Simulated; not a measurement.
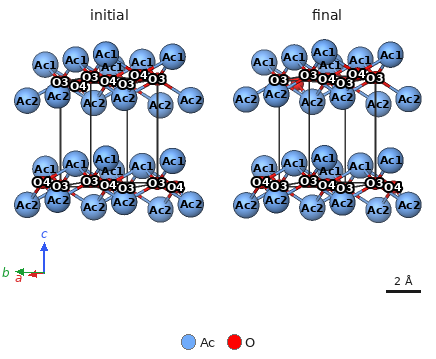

The structure of crystalline AcO (built on the PbO type) before (left) and after (right) a relaxation, at one scale.

The picture is a ball-and-stick view of the cell of the calculation, seen from a free direction.

The calculation used an electronic-structure code, DFT PBEsol, scalar-relativistic, plane waves, PAW. (plane-wave cutoff 600 eV; k-point mesh 8 × 8 × 6; occupations gaussian; smearing width 0.05 eV; no spin polarisation; cell relaxed at fixed volume; force threshold 0.01 eV/Å; at most 40 steps)

> Describe what moved and what it gained.

Over 2 accepted moves (3 points after the start) the energy falls by 6.9 meV per cell of the calculation. The largest force component goes from 0.084 to 0.006 eV/Å. The pressure goes from −0.10 to −0.14 GPa. At 1 point the geometry stayed and the basis and grid were re-selected for the new cell (energy shift of less than 0.05 meV per cell of the calculation at most each time). The largest moves relative to the cell, 0.010 Å, are those of Ac1 and Ac2. Ac2 goes along −c. O stays in place. The drawn cell changes at constant volume: a = b 4.327 → 4.293 Å (−0.8 %), c 6.180 → 6.277 Å (+1.6 %). The space group stays P4/nmm (No. 129). Cost: 25 s on 4 threads of Intel(R) Xeon(R) Platinum 8488C (Sapphire Rapids) (shared host), peak memory 0.93 GiB.
